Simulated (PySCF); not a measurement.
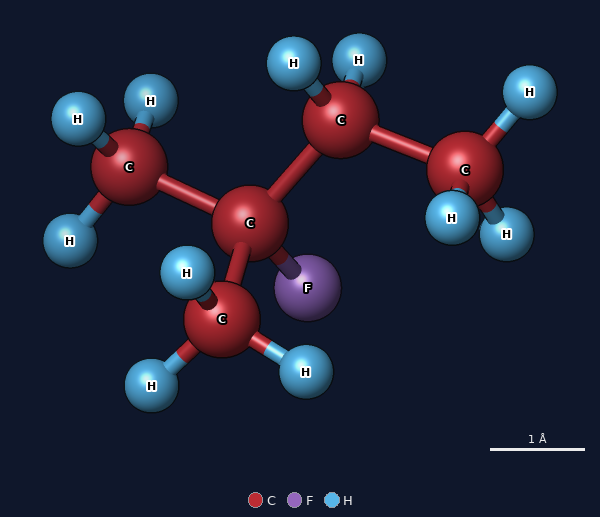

*The structure as given in the input (ball-and-stick view, seen at a tilt).*

## C5H11F: NMR shielding calculation

- system: C5H11F (2-fluoro-2-methylbutane), SMILES CCC(C)(C)F
- method: GIAO PBE0/pcSseg-0 NMR shielding, non-relativistic, gas phase (PySCF 2.14.0)

The geometry comes from this level: GFN2-xTB. It belongs to a series of runs on one base structure; here: PBE0/pcSseg-0; aux def2-qzvpp-jkfit. Figures and captions count atoms from 1; the log counts them from 0 in places.

## The program's output
```
final grid: 126736 points
cycle   1  E = -295.9415599418  dE =  3.498e-01  |g| = 5.185e-01  |ddm| = 3.626e+00
cycle   2  E = -295.9173670041  dE =  2.419e-02  |g| = 6.788e-01  |ddm| = 1.200e+00
cycle   3  E = -295.9971156064  dE = -7.975e-02  |g| = 5.728e-02  |ddm| = 6.474e-01
cycle   4  E = -295.9977750958  dE = -6.595e-04  |g| = 1.970e-02  |ddm| = 7.823e-02
cycle   5  E = -295.9978575444  dE = -8.245e-05  |g| = 1.752e-03  |ddm| = 2.220e-02
cycle   6  E = -295.9978582198  dE = -6.755e-07  |g| = 6.730e-04  |ddm| = 3.449e-03
cycle   7  E = -295.9978583294  dE = -1.095e-07  |g| = 6.676e-05  |ddm| = 9.945e-04
cycle   8  E = -295.9978583308  dE = -1.418e-09  |g| = 1.384e-05  |ddm| = 1.591e-04
cycle   9  E = -295.9978583308  dE = -3.968e-11  |g| = 6.869e-06  |ddm| = 2.535e-05
converged SCF energy = -295.9978583308

GIAO shielding tensors (ppm)
atom      isotropic    diamagn.    paramagn.     s11        s22        s33       span
  0 C      184.588     245.748     -61.160    175.458    183.677    194.629     19.171
  1 C      157.033     246.106     -89.073    143.464    145.913    181.722     38.258
  2 C       98.573     244.370    -145.797     68.856     71.544    155.318     86.461
  3 C      166.412     247.886     -81.475    147.476    158.803    192.957     45.481
  4 C      160.246     247.341     -87.095    141.863    144.682    194.192     52.329
  5 F      378.578     470.547     -91.969    359.110    362.554    414.071     54.961
  6 H       32.127      29.429       2.697     27.174     31.345     37.860     10.686
  7 H       32.175      29.651       2.524     27.208     29.305     40.013     12.805
  8 H       31.725      29.268       2.457     26.657     31.036     37.482     10.826
  9 H       31.456      32.222      -0.766     26.470     31.703     36.195      9.725
 10 H       31.941      31.666       0.275     27.381     31.680     36.763      9.381
 11 H       31.320      30.234       1.086     26.849     30.834     36.275      9.425
 12 H       31.655      30.923       0.731     28.004     29.682     37.278      9.273
 13 H       32.352      30.354       1.998     28.835     29.788     38.434      9.599
 14 H       31.991      30.053       1.938     28.477     29.792     37.704      9.226
 15 H       31.501      30.247       1.254     27.702     29.495     37.306      9.605
 16 H       31.442      30.468       0.974     27.773     29.121     37.431      9.658
```

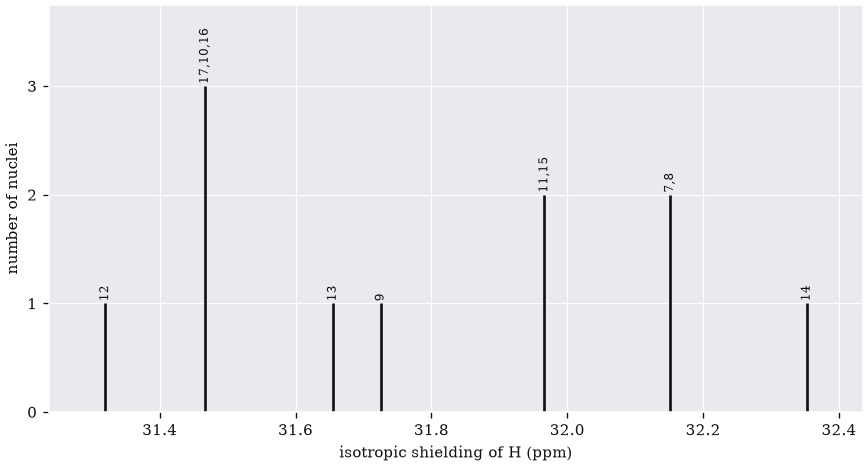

*Isotropic shieldings of the hydrogen nuclei in this fixed geometry, labelled by atom number; shielding grows to the right, so chemical shift grows to the left.*

The least shielded is H12 (31.3 ppm), the most shielded H14 (32.4 ppm).

This output came from the following input.

## Input
```
{"job": {"kind": "nmr", "xc": "PBE0", "basis": "pcSseg-0", "pop": true, "scf": {"aux": "def2-qzvpp-jkfit"}}, "charge": 0, "multiplicity": 1}
C      1.919878    -0.737522     0.107101
C      0.833391     0.180150     0.657778
C     -0.362130     0.359045    -0.286071
C     -1.009844    -0.959427    -0.694297
C     -1.388907     1.315080     0.315296
F      0.118438     0.961516    -1.454641
H      1.578619    -1.768384     0.058979
H      2.796719    -0.699705     0.749275
H      2.210030    -0.415512    -0.890177
H      1.263239     1.168555     0.835033
H      0.463606    -0.203459     1.610028
H     -0.320123    -1.548583    -1.291711
H     -1.897137    -0.765393    -1.292218
H     -1.292861    -1.524604     0.188829
H     -1.827006     0.877954     1.207862
H     -0.915510     2.258761     0.575829
H     -2.177401     1.513557    -0.406805
```

The first line tells a small driver script what to run in PySCF; the rest is the geometry in Å.

Launch command:
```bash
OMP_NUM_THREADS=1 python <driver script> task.json out
```

## Results in brief

- outcome: converged
- total energy: −295.997858 hartree
- HOMO: −8.80 eV
- LUMO: 1.97 eV
- dipole moment: 1.93 D
- isotropic shielding, C: 98.6 to 184.6 ppm
- isotropic shielding, F: 378.6 ppm
- isotropic shielding, H: 31.3 to 32.4 ppm
- hardware: 1 CPU thread, shared host
- wall time: 6.4 s
- peak memory: 0.53 GiB

Settings chosen away from the usual ones: PBE0/pcSseg-0; aux def2-qzvpp-jkfit.

Hardware used: one thread of Arm Neoverse V1. The machine was shared with other jobs.
